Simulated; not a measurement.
## Dielectric response of BaTe (001) films

Wanted: ε of rocksalt BaTe (001) by finite fields on slabs, and the band edges against the vacuum where run.

Calculated with an electronic-structure code; plane-wave DFT, PBEsol, built-in PAW.

## Step 1: The starting structure

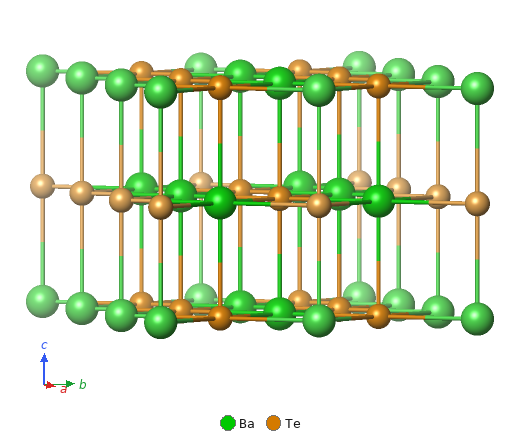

The cell as given, from the side, with the c axis up (barium green, tellurium orange). 2×1×1 cells are drawn. Some periodic images of atoms are drawn too.

The cell holds 6 atoms: 3 Ba and 3 Te. Cell: a = 4.950 Å, b = 4.950 Å, c = 25.000 Å, α = 90.0°, β = 90.0°, γ = 90.0°. It derives from BaTe (rocksalt BaTe). Vacuum lies along c.

## Step 2: Relaxation, 6 atoms, units 3

The structure is relaxed first, because levels and dipoles at a surface follow the positions of the outer atoms.

input.yaml reads:

```yaml
crystal:
  lattice:
    - [4.94974747, 0.0, 0.0]
    - [0.0, 4.94974747, 0.0]
    - [0.0, 0.0, 25.0]
  atoms:
    - { symbol: Ba, position: [0.5, 0.5, 0.36] }
    - { symbol: Te, position: [0.0, 0.0, 0.36] }
    - { symbol: Ba, position: [0.0, 0.0, 0.5] }
    - { symbol: Te, position: [0.5, 0.5, 0.5] }
    - { symbol: Ba, position: [0.5, 0.5, 0.64] }
    - { symbol: Te, position: [0.0, 0.0, 0.64] }
kpoints:
  mp_grid: { grid: [6, 6, 1] }
hamiltonian:
  xc: pbesol
scf:
  occupations: { method: fixed }
  convergence: { dr2_threshold: 1.0e-09 }
efield:
  axis: 3
  dipole_correction: true
  ramp_position: 0.97
  ramp_width: 0.06
relax:
  f_tol: 0.003
  max_steps: 100
output:
  write_potential: true
  write_density: true
  volumetric_format: npy
```

Started as:

```
$ dft run input.yaml --threads 4 --pin off --max-ram 12288MiB --backend cpu --events-out ev --progress --plain --runs-dir out
```

Numbers of over 12 decimals in the logs are rounded to 6 here.

The log of the run:

```text
Engine: dft, aarch64-unknown-linux-gnu
Pseudopotentials: kind: paw
Pseudopotential: Ba, paw, valence charge 10, recommended cutoff 420 eV (normal), Ba.paw
Pseudopotential: Te, paw, valence charge 16, recommended cutoff 420 eV (normal), Te.paw
Functional definition: PBEsol
  exchange = pbesol_x
  correlation = pbesol_c
Crystal: 6 atoms, lattice volume = 612.500 Å³
Basis set: ecut = 420 eV, 12015 PW (Γ), exchange–correlation on 72×72×360 points (8 copies of the dense FFT grid, shifted against one another)
Bands: 47, of which v1, the nominal top of the filled ones, is band 39 counted from 1 (38 counted from 0)
Symmetry: 8 space group operations
k-points: 10 of 36
Non-local potential: Ba, projectors of the file, l = 0: 3, l = 1: 2, l = 2: 2, l = 3: 2
Non-local potential: Te, projectors of the file, l = 0: 2, l = 1: 2, l = 2: 2, l = 3: 2
PAW form: soft (Blöchl's): semilocal exchange-correlation on the pseudo side does not see the compensation charge
PAW frozen core: Ba, regenerated for the run's functional, and the local potential with it (the file was generated under x = pbe(κ = 0.804, μ = 0.219515), c = pbe(β = 0.066725))
PAW frozen core: Te, regenerated for the run's functional, and the local potential with it (the file was generated under x = pbe(κ = 0.804, μ = 0.219515), c = pbe(β = 0.066725))
PAW one-centre angular grid: Ba, 194 points (default); XC on 64 Gauss nodes
PAW one-centre angular grid: Te, 590 points (default); XC on 64 Gauss nodes
Initial density: superposition of atomic densities (neutral atoms: chi_scale 0, normalization atom), corrected by the library's trained network
Initial wavefunctions: pseudopotential atomic-orbital guess
Functional: x = pbesol(κ = 0.804, μ = 0.123457), c = pbesol(β = 0.046)
SCF iter   1: F=—  HF=-38302.192566 eV  |F-HF|=—  |Δ(HF+E_count)|=         —  Δρ=1.26e-3  dr2=2.98e-2  ethr=1.77e-3  p=-0.000 e·Å  D=-1.21e-14 V/Å  ΔV_dip=0.00 eV  dr2_dipole=1.12e-10  V_vac-E_F(+/−)=4.22/4.22 eV  ⟨swp⟩=8.0  Hψ=2107  notcnv=0  defer=55
efield: sawtooth ramp at fractional position 0.9700 (set: `efield.ramp_position`, or a place that a band, a saddle search or an elastic batch's reference lends), width 0.0600; the density the first Hamiltonian is built on has a dipole p = -0.000 e·Å; the dipole correction subtracts the counter field D = -1.21e-14 V/Å, which shifts the + side's vacuum level by +0.00 eV against the − side's; the planar-averaged density in the ramp window peaks in size at 9.2e-6 e/Å³
preconditioner: auto → Resta (q_TF=auto, 1.935 Å⁻¹)  ε∞=1.8  [insulator: Δε(μ)=1.577 eV  Ē_g=10.626 eV  n_scr=78 (ndim 8)  ℏωp=9.7 eV  f_vac=0.549  ε∞_Penn≈1.8  vacuum switching on, ρ_ref=8.2e-3 e/Å³]
SCF iter   2: F=—  HF=-38302.188177 eV  |F-HF|=—  |Δ(HF+E_count)|=   4.39e-3  Δρ=6.15e-4  dr2=3.24e-3  ethr=3.82e-5  p=-0.000 e·Å  D=-2.82e-6 V/Å  ΔV_dip=0.00 eV  dr2_dipole=2.50e-10  V_vac-E_F(+/−)=4.16/4.16 eV  ⟨swp⟩=4.4  Hψ=842  notcnv=0  defer=60
density mixer auto → msr1: gapped (density of states about μ 0.06 of a free-electron gas's, 78 screened modes)
SCF iter   3: F=—  HF=-38302.189047 eV  |F-HF|=—  |Δ(HF+E_count)|=   8.70e-4  Δρ=3.06e-4  dr2=7.18e-4  ethr=4.16e-6  p=0.000 e·Å  D=8.83e-7 V/Å  ΔV_dip=-0.00 eV  dr2_dipole=6.86e-11  V_vac-E_F(+/−)=4.17/4.17 eV  ⟨swp⟩=3.8  Hψ=694  notcnv=0  defer=60
SCF iter   4: F=—  HF=-38302.189439 eV  |F-HF|=—  |Δ(HF+E_count)|=   3.92e-4  Δρ=1.10e-4  dr2=9.09e-5  ethr=9.20e-7  p=-0.000 e·Å  D=-1.03e-6 V/Å  ΔV_dip=0.00 eV  dr2_dipole=6.24e-11  V_vac-E_F(+/−)=4.15/4.15 eV  ⟨swp⟩=3.0  Hψ=561  notcnv=0  defer=60
SCF iter   5: F=—  HF=-38302.189496 eV  |F-HF|=—  |Δ(HF+E_count)|=   5.70e-5  Δρ=1.44e-5  dr2=1.22e-6  ethr=1.17e-7  p=0.000 e·Å  D=1.28e-6 V/Å  ΔV_dip=-0.00 eV  dr2_dipole=1.10e-10  V_vac-E_F(+/−)=4.15/4.15 eV  ⟨swp⟩=2.0  Hψ=569  notcnv=0  defer=60
SCF iter   6: F=—  HF=-38302.189527 eV  |F-HF|=—  |Δ(HF+E_count)|=   3.11e-5  Δρ=4.72e-6  dr2=1.20e-7  ethr=1.57e-9  p=-0.000 e·Å  D=-2.65e-6 V/Å  ΔV_dip=0.00 eV  dr2_dipole=4.78e-10  V_vac-E_F(+/−)=4.15/4.15 eV  ⟨swp⟩=2.1  Hψ=827  notcnv=0  defer=58
SCF iter   7: F=—  HF=-38302.189528 eV  |F-HF|=—  |Δ(HF+E_count)|=   4.68e-7  Δρ=8.21e-7  dr2=1.21e-8  ethr=1.54e-10  p=0.000 e·Å  D=7.25e-6 V/Å  ΔV_dip=-0.00 eV  dr2_dipole=3.73e-9  V_vac-E_F(+/−)=4.15/4.15 eV  ⟨swp⟩=3.0  Hψ=940  notcnv=0  defer=58
SCF iter   8: F=—  HF=-38302.189528 eV  |F-HF|=—  |Δ(HF+E_count)|=   1.51e-9  Δρ=4.33e-7  dr2=1.05e-8  ethr=1.55e-11  p=-0.000 e·Å  D=-8.54e-6 V/Å  ΔV_dip=0.00 eV  dr2_dipole=5.26e-9  V_vac-E_F(+/−)=4.15/4.15 eV  ⟨swp⟩=2.9  Hψ=881  notcnv=0  defer=58
SCF iter   9: F=-38302.189528 eV  HF=-38302.189528 eV  |F-HF|=7.42e-10  |Δ(HF+E_count)|=   1.57e-9  Δρ=1.86e-7  dr2=7.74e-10  ethr=1.28e-12  p=-0.000 e·Å  D=-1.97e-6 V/Å  ΔV_dip=0.00 eV  dr2_dipole=2.83e-10  V_vac-E_F(+/−)=4.15/4.15 eV  ⟨swp⟩=8.5  Hψ=3088  notcnv=0
SCF 1 converged in 9 iterations: F = -38302.189528 eV  dr2 = 7.74e-10
  greatest PAW one-centre occupation: 0.998 electrons in one spin orbital (limit 2), on the Te atom at site 3 (counted from 0), in its partial waves of l = 2
relax step   1: F+E_penalty+E_count = -38302.18952771 eV  Δ(F+E_penalty+E_count) = +0.000e0 eV  max|allowed force component| = 2.949e-1 eV/Å  Δτ_max = 0.0000 Å  (9 SCF iters, accepted)
Initial density: handed on by an earlier stage of this run
Initial wavefunctions: those handed on with the density
iter 1 solved again at ethr=3.64e-5 eV; its pass at ethr=3.10e-3 eV (dr2=2.84e-2 eV) is discarded
SCF iter   1: F=—  HF=-38302.210240 eV  |F-HF|=—  |Δ(HF+E_count)|=         —  Δρ=1.65e-3  dr2=3.02e-2  ethr=3.64e-5  p=-0.000 e·Å  D=-1.97e-6 V/Å  ΔV_dip=0.00 eV  dr2_dipole=8.61e-10  V_vac-E_F(+/−)=4.18/4.18 eV  ⟨swp⟩=2.7  Hψ=1829  notcnv=0  defer=58
efield: sawtooth ramp at fractional position 0.9700 (set: `efield.ramp_position`, or a place that a band, a saddle search or an elastic batch's reference lends), width 0.0600; the density the first Hamiltonian is built on has a dipole p = -0.000 e·Å; the dipole correction subtracts the counter field D = -1.97e-6 V/Å, which shifts the + side's vacuum level by +0.00 eV against the − side's; the planar-averaged density in the ramp window peaks in size at 6.9e-7 e/Å³
preconditioner: auto → Resta (q_TF=auto, 1.935 Å⁻¹)  ε∞=1.8  [insulator: Δε(μ)=1.571 eV  Ē_g=10.642 eV  n_scr=78 (ndim 8)  ℏωp=9.7 eV  f_vac=0.561  ε∞_Penn≈1.8  vacuum switching on, ρ_ref=8.2e-3 e/Å³]
[...]
density mixer auto → broyden: gapped, where msr1 would fit the directions that read negative (density of states about μ 0.07 of a free-electron gas's, 78 screened modes)
SCF iter   3: F=—  HF=-38302.223258 eV  |F-HF|=—  |Δ(HF+E_count)|=   2.12e-5  Δρ=1.16e-4  dr2=1.47e-4  ethr=8.14e-7  p=0.000 e·Å  D=3.64e-6 V/Å  ΔV_dip=-0.00 eV  dr2_dipole=8.14e-10  V_vac-E_F(+/−)=4.35/4.35 eV  ⟨swp⟩=2.2  Hψ=650  notcnv=0  defer=60  κ⁻¹=6.2e-2(r=2)
SCF iter   4: F=—  HF=-38302.223288 eV  |F-HF|=—  |Δ(HF+E_count)|=   3.01e-5  Δρ=3.47e-5  dr2=9.96e-6  ethr=1.89e-7  p=-0.000 e·Å  D=-3.94e-6 V/Å  ΔV_dip=0.00 eV  dr2_dipole=1.48e-9  V_vac-E_F(+/−)=4.33/4.33 eV  ⟨swp⟩=2.0  Hψ=572  notcnv=0  defer=58  κ⁻¹=2.5e-3(r=3)
SCF iter   5: F=—  HF=-38302.223297 eV  |F-HF|=—  |Δ(HF+E_count)|=   9.02e-6  Δρ=7.23e-6  dr2=4.35e-7  ethr=1.28e-8  p=0.000 e·Å  D=9.79e-6 V/Å  ΔV_dip=-0.00 eV  dr2_dipole=5.83e-9  V_vac-E_F(+/−)=4.32/4.32 eV  ⟨swp⟩=2.0  Hψ=651  notcnv=0  defer=56  κ⁻¹=9.2e-5(r=4)
SCF iter   6: F=—  HF=-38302.223326 eV  |F-HF|=—  |Δ(HF+E_count)|=   2.92e-5  Δρ=2.34e-6  dr2=6.05e-8  ethr=5.57e-10  p=-0.000 e·Å  D=-1.47e-5 V/Å  ΔV_dip=0.00 eV  dr2_dipole=1.59e-8  V_vac-E_F(+/−)=4.32/4.32 eV  ⟨swp⟩=2.0  Hψ=690  notcnv=0  defer=48  κ⁻¹=4.7e-5(r=5)
SCF iter   7: F=—  HF=-38302.223326 eV  |F-HF|=—  |Δ(HF+E_count)|=   4.55e-8  Δρ=1.15e-6  dr2=9.09e-9  ethr=7.76e-11  p=0.000 e·Å  D=3.58e-6 V/Å  ΔV_dip=-0.00 eV  dr2_dipole=6.61e-10  V_vac-E_F(+/−)=4.32/4.32 eV  ⟨swp⟩=2.1  Hψ=659  notcnv=0  defer=48  κ⁻¹=3.8e-6(r=6)
SCF iter   8: F=-38302.223326 eV  HF=-38302.223326 eV  |F-HF|=1.97e-9  |Δ(HF+E_count)|=   1.37e-8  Δρ=3.33e-7  dr2=7.93e-10  ethr=1.28e-12  p=0.000 e·Å  D=2.18e-7 V/Å  ΔV_dip=-0.00 eV  dr2_dipole=4.23e-12  V_vac-E_F(+/−)=4.32/4.32 eV  ⟨swp⟩=7.1  Hψ=2982  notcnv=0
SCF 3 converged in 8 iterations: F = -38302.223326 eV  dr2 = 7.93e-10
relax step   3: F+E_penalty+E_count = -38302.22332623 eV  Δ(F+E_penalty+E_count) = -4.825e-3 eV  max|allowed force component| = 9.052e-3 eV/Å  Δτ_max = 0.0327 Å  (8 SCF iters, accepted)
SCF iter   1: F=—  HF=-38302.223394 eV  |F-HF|=—  |Δ(HF+E_count)|=         —  Δρ=7.05e-5  dr2=1.36e-4  ethr=1.20e-6  p=0.000 e·Å  D=2.18e-7 V/Å  ΔV_dip=-0.00 eV  dr2_dipole=1.94e-13  V_vac-E_F(+/−)=4.32/4.32 eV  ⟨swp⟩=5.3  Hψ=981  notcnv=0  defer=60
efield: sawtooth ramp at fractional position 0.9700 (set: `efield.ramp_position`, or a place that a band, a saddle search or an elastic batch's reference lends), width 0.0600; the density the first Hamiltonian is built on has a dipole p = 0.000 e·Å; the dipole correction subtracts the counter field D = 2.18e-7 V/Å, which shifts the + side's vacuum level by -0.00 eV against the − side's; the planar-averaged density in the ramp window peaks in size at 1.2e-6 e/Å³
preconditioner: auto → Resta (q_TF=auto, 1.935 Å⁻¹)  ε∞=1.8  [insulator: Δε(μ)=1.570 eV  Ē_g=10.564 eV  n_scr=78 (ndim 8)  ℏωp=9.7 eV  f_vac=0.557  ε∞_Penn≈1.8  vacuum switching on, ρ_ref=8.1e-3 e/Å³]
SCF iter   2: F=—  HF=-38302.223372 eV  |F-HF|=—  |Δ(HF+E_count)|=   2.17e-5  Δρ=3.27e-5  dr2=2.01e-5  ethr=1.75e-7  p=0.000 e·Å  D=1.15e-7 V/Å  ΔV_dip=-0.00 eV  dr2_dipole=1.67e-13  V_vac-E_F(+/−)=4.32/4.32 eV  ⟨swp⟩=2.0  Hψ=698  notcnv=0  defer=59  κ⁻¹=1.0e0(r=1)
density mixer auto → broyden: gapped, where msr1 would fit the directions that read negative (density of states about μ 0.07 of a free-electron gas's, 78 screened modes)
SCF iter   3: F=—  HF=-38302.223369 eV  |F-HF|=—  |Δ(HF+E_count)|=   3.65e-6  Δρ=1.85e-5  dr2=3.01e-6  ethr=2.58e-8  p=0.000 e·Å  D=1.81e-7 V/Å  ΔV_dip=-0.00 eV  dr2_dipole=2.63e-13  V_vac-E_F(+/−)=4.32/4.32 eV  ⟨swp⟩=2.0  Hψ=649  notcnv=0  defer=42  κ⁻¹=1.5e-2(r=2)
SCF iter   4: F=—  HF=-38302.223401 eV  |F-HF|=—  |Δ(HF+E_count)|=   3.24e-5  Δρ=3.84e-6  dr2=1.25e-7  ethr=3.86e-9  p=0.000 e·Å  D=3.98e-9 V/Å  ΔV_dip=-0.00 eV  dr2_dipole=1.40e-12  V_vac-E_F(+/−)=4.32/4.32 eV  ⟨swp⟩=2.0  Hψ=559  notcnv=0  defer=35  κ⁻¹=8.4e-4(r=3)
SCF iter   5: F=—  HF=-38302.223401 eV  |F-HF|=—  |Δ(HF+E_count)|=   9.58e-8  Δρ=1.17e-6  dr2=1.12e-8  ethr=1.60e-10  p=0.000 e·Å  D=3.68e-7 V/Å  ΔV_dip=-0.00 eV  dr2_dipole=3.21e-12  V_vac-E_F(+/−)=4.32/4.32 eV  ⟨swp⟩=2.0  Hψ=649  notcnv=0  defer=36  κ⁻¹=7.7e-5(r=4)
SCF iter   6: F=-38302.223401 eV  HF=-38302.223401 eV  |F-HF|=1.74e-9  |Δ(HF+E_count)|=   2.00e-8  Δρ=2.91e-7  dr2=5.14e-10  ethr=1.28e-12  p=-0.000 e·Å  D=-1.86e-7 V/Å  ΔV_dip=0.00 eV  dr2_dipole=7.72e-12  V_vac-E_F(+/−)=4.32/4.32 eV  ⟨swp⟩=6.8  Hψ=3065  notcnv=0
SCF 4 converged in 6 iterations: F = -38302.223401 eV  dr2 = 5.14e-10
relax step   4: F+E_penalty+E_count = -38302.22340108 eV  Δ(F+E_penalty+E_count) = -7.485e-5 eV  max|allowed force component| = 1.156e-3 eV/Å  Δτ_max = 0.0041 Å  (6 SCF iters, accepted)
NSCF: frozen V_eff on 10 k-points
the search or the solves at the SCF's close seem to have found levels that the self-consistency loop had missed (the run counts 2). By its estimate they hold under 1e-12 electrons; where the run keeps them, the occupations were computed again with them
SCF converged after 6 iterations
Stability not checked: this state was not tested for a lower state beside it, because the mixer in use, unlike msr1, does not test its closes by its own steps (another_mixer; see scf.mixing.algorithm and scf.lower_state_search)
Free energy (F): -38302.223401 eV
Harris-Foulkes:  -38302.223401 eV  (|F-HF|=1.74e-9)
Internal energy: -38302.223401 eV  (E = F + TS)
E sigma→0 (E₀):  -38302.223401 eV
Fermi energy:    0.160045 eV
Dipole field:    D = 0.000002 V/Å  (p = 0.000007 e·Å, saw-weighted, corrected)
Work function:   Φ+ = 4.3233 eV   Φ− = 4.3234 eV
Levels:          The Fermi level and band energies are counted from a zero that moves with the ramp; work functions are not
--- Per-component energies (eV) ---
  E_band       = -1486.648373
  E_kinetic    = 1048.005377
  E_local      = -39867.463269  (includes V_loc(G=0)·N_el)
  E_nonlocal   = -747.653892
  E_hartree    = 20027.779485
  E_xc         = -871.215679
  E_vxc        = -719.973481  (∫ρ·V_xc dr)
  E_paw        = -29177.360677  (= ΣΔE_a)
  E_vpaw       = -1255.122347  (= ΣTr[D̂ρ^β])
  E_aug_tail   = -0.000538  (compensation charges beyond the density's cutoff)
  E_efield     = 0.000000  (sawtooth field / dipole correction)
  E_vefield    = 0.000000  (∫n·V_field dr)
  E_ewald      = 11284.107047
  E_core_change = 1.578745  (= ΣΔE_core)
  E_smearing   = -0.000000  (= −TS)
  E_closure    = 0.000000  (closes the sum)
  Σ components = -38302.223401   (vs F -38302.223401, Δ=0.00e0)
--- Forces (eV/Å), atoms counted from 1 ---
  atom   1  Ba    -0.00000000     0.00000000     0.00085962
  atom   2  Te     0.00000000     0.00000000     0.00115503
  atom   3  Ba    -0.00000000     0.00000000     0.00000061
  atom   4  Te    -0.00000000     0.00000000    -0.00000066
  atom   5  Ba     0.00000000     0.00000000    -0.00085981
  atom   6  Te     0.00000000     0.00000000    -0.00115647
  max |Σ_I F_I| component: 1.68e-6 eV/Å
--- Band table (eV; the first three rows and the last of 10) ---
  k-point 0: bands = [... 35 lower, 0.0589, 0.0589, 0.1600, 0.1600, 1.7317, 2.2074, 2.8281, 2.8404, ... 4 higher]
  k-point 1: bands = [... 35 lower, -0.4170, -0.2126, -0.1976, -0.1244, 2.2358, 2.6445, 3.0774, 3.2465, ... 4 higher]
  k-point 2: bands = [... 35 lower, -0.6169, -0.6052, -0.5566, -0.3257, 3.2582, 3.2994, 3.5418, 3.7215, ... 4 higher]
  k-point 9: bands = [... 35 lower, -0.5022, -0.3345, -0.3345, 0.0308, 2.0558, 2.0558, 3.3628, 3.3628, ... 4 higher]
--- Relaxed structure (4 steps of the walk, 4 accepted, 0 SCFs on fresh bases) ---
  F+E_penalty+E_count = -38302.22340108 eV   max|allowed force component| = 1.156e-3 eV/Å
  atoms:
    - { symbol: Ba, position: [0.5, 0.5, 0.364538] }
    - { symbol: Te, position: [0, 0.0, 0.361473] }
    - { symbol: Ba, position: [0, 0.0, 0.500000] }
    - { symbol: Te, position: [0.5, 0.5, 0.500000] }
    - { symbol: Ba, position: [0.5, 0.5, 0.635462] }
    - { symbol: Te, position: [0, 0.0, 0.638527] }
```

Elapsed: 29 s, on 4 threads of Arm Neoverse V1, shared host; peak memory 1.1 GiB; 1.9 min of CPU time.

Step by step:

| step | energy less that of the first step (eV) | largest force component (eV/Å) |
| --- | --- | --- |
| 1 | 0.0000 | 0.2949 |
| 2 | -0.0290 | 0.1225 |
| 3 | -0.0338 | 0.0091 |
| 4 | -0.0339 | 0.0012 |

Forces are held to the 8 operations that the run works with; a distortion that breaks them can't arise in this run.

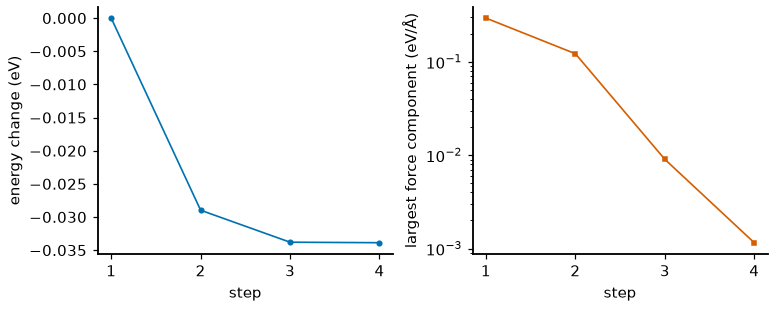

Energy and largest force along the relaxation.

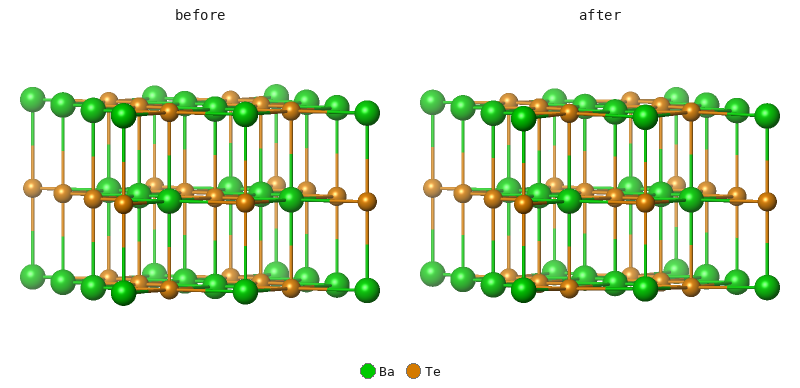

Before and after, at one scale.

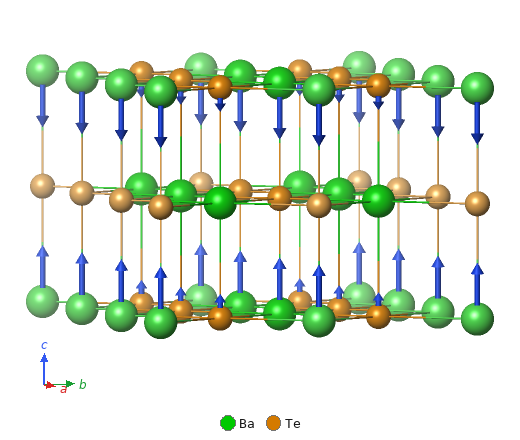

Displacements in the relaxation, exaggerated; the longest in the cell stands for 0.11 Å. 2×1×1 cells are drawn. Some periodic images of atoms are drawn too.

The atoms that moved most (Å):

| atom | dx | dy | dz | length |
| --- | --- | --- | --- | --- |
| Ba1 | 0.000 | 0.000 | 0.113 | 0.113 |
| Ba5 | 0.000 | 0.000 | -0.113 | 0.113 |
| Te6 | 0.000 | 0.000 | -0.037 | 0.037 |
| Te2 | 0.000 | 0.000 | 0.037 | 0.037 |

The relaxed structure:

```xyz
6
Lattice="4.9497 0.0000 0.0000 0.0000 4.9497 0.0000 0.0000 0.0000 25.0000" Properties=species:S:1:pos:R:3
Ba    2.4749    2.4749    9.1134
Te    0.0000    0.0000    9.0368
Ba    0.0000    0.0000   12.5000
Te    2.4749    2.4749   12.5000
Ba    2.4749    2.4749   15.8866
Te    0.0000    0.0000   15.9632
```

This step gave:

```yaml
gap_on_the_k_mesh: 1.572 eV
dipole_along_the_normal: 6.60e-6 e·Å
ionisation_energy_upper_face: 4.323 eV
electron_affinity_upper_face: 2.752 eV
```

Running mean over 3.5 Å of the planar mean; the ramp of the sawtooth is left out. Table of electron's electrostatic potential energy less the highest filled level by z:

| z (Å) | electron's electrostatic potential energy less the highest filled level (eV) |
| --- | --- |
| 4 | 4.32 |
| 6 | 4.12 |
| 8 | -0.0653 |
| 10 | -1.08 |
| 12 | -1.02 |
| 14 | -1.19 |
| 16 | -0.940 |
| 18 | 2.47 |
| 20 | 4.31 |

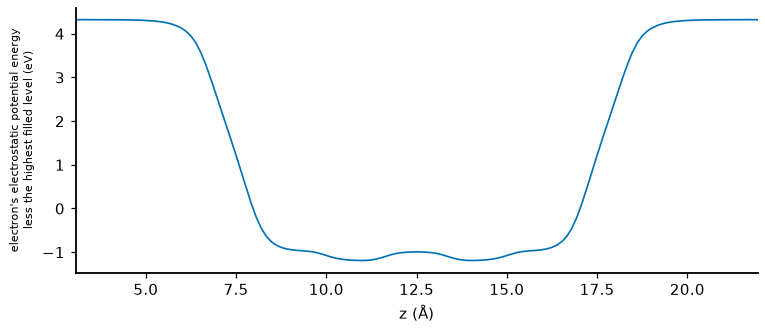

Electron's electrostatic potential energy less the highest filled level, plotted against z.

The relaxation took 4 steps and lowered the energy by 0.034 eV; the largest force on the free atoms ends at 0.0012 eV/Å.

The gap is 1.57 eV, with the valence edge 4.32 eV and the conduction edge 2.75 eV under the upper vacuum level.

[end of part 1 of 5]

[Logs are printed without paths, hosts, clocks, repeated set-up lines and the standing remarks that a program may print on its own settings, such as how far it seeks lower states.]

[Hosts, paths, dates, database ids (printed as entryN), source tags and the programs' standing remarks are cut or masked in the printed files.]

[Maps of the electrostatic potential energy from the program leave out the sawtooth potential of an applied field or a dipole correction, so their vacuum need not be flat; planar profiles and work functions include it.]
